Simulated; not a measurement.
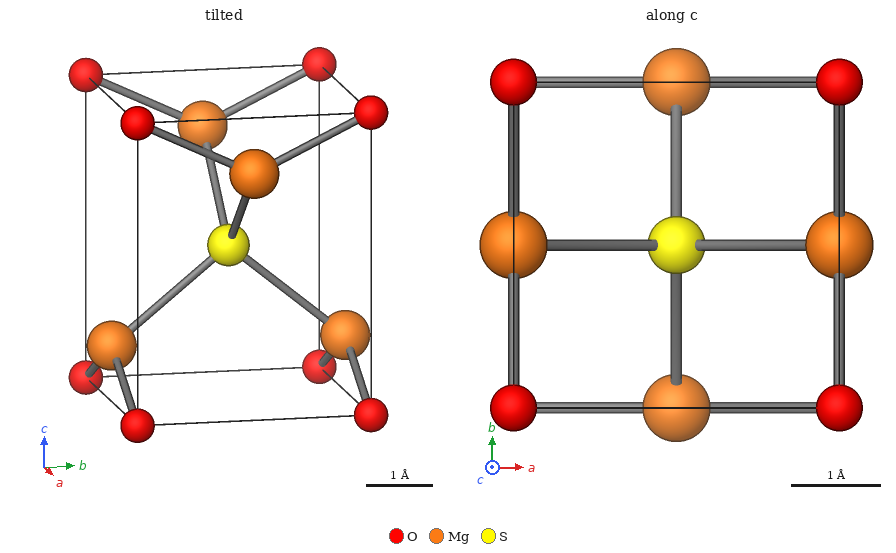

The image is a ball-and-stick drawing of a crystal, viewed slightly off an axis and along the c axis. The conventional unit cell is outlined; an atom on or near a face, edge or corner is repeated at each equivalent position.

Mg2SO, space group P-4m2 (No. 115), a = 3.675 Å, b = 3.675 Å, c = 4.751 Å, α = 90.00°, β = 90.00°, γ = 90.00°. Its origin is a structure type filled with these elements by a generator (whether the compound takes this form wasn't checked). The cell was then strained or its atoms displaced on purpose. It was run through an electronic-structure code as a DFT input.

This one geometry was computed with an electronic-structure code (DFT, plane waves, PAW) at three levels of theory: HSE06, r2SCAN and PBE. It was relaxed with r2SCAN and then strained.

> Which level gives the highest pressure at this volume, and what does that say about its equilibrium volume?

Highest: PBE (4.1 GPa), which points to the largest equilibrium volume. Lowest, with the smallest volume: HSE06 (2.0 GPa) and r2SCAN (2.1 GPa). Levels within 0.5 GPa of each other can't be told apart.

> How does the band gap change with the level of theory?

PBE: a gap of 1.81 eV, indirect; r2SCAN: a gap of 2.37 eV, indirect; HSE06: a gap of 2.86 eV, indirect.

> Collect the results in a table.

| level | cutoff (eV) | k-mesh of the run's cell | gap (eV) | pressure (GPa) |
| --- | --- | --- | --- | --- |
| HSE06 | 420 | 6×6×4 | 2.86 | 2.0 |
| r2SCAN | 500 | 8×8×6 | 2.37 | 2.1 |
| PBE | 420 | 8×8×6 | 1.81 | 4.1 |

Gaps are taken on the k-mesh, the band path or extra points of each run.

Wall time of the runs with 4 atoms in the input: PBE single point, 4.4 s; r2SCAN single point, 9.8 s; HSE06 single point, 61 s. They ran on 4 threads of Arm Neoverse N1. Launch command: `dft run input.yaml --threads 4 --pin off --max-ram 3686MiB --backend cpu --events-out ev --progress --plain --runs-dir out`. Each time covers all that its run computed. The hosts were shared, so the times are rough. The program was a development build.
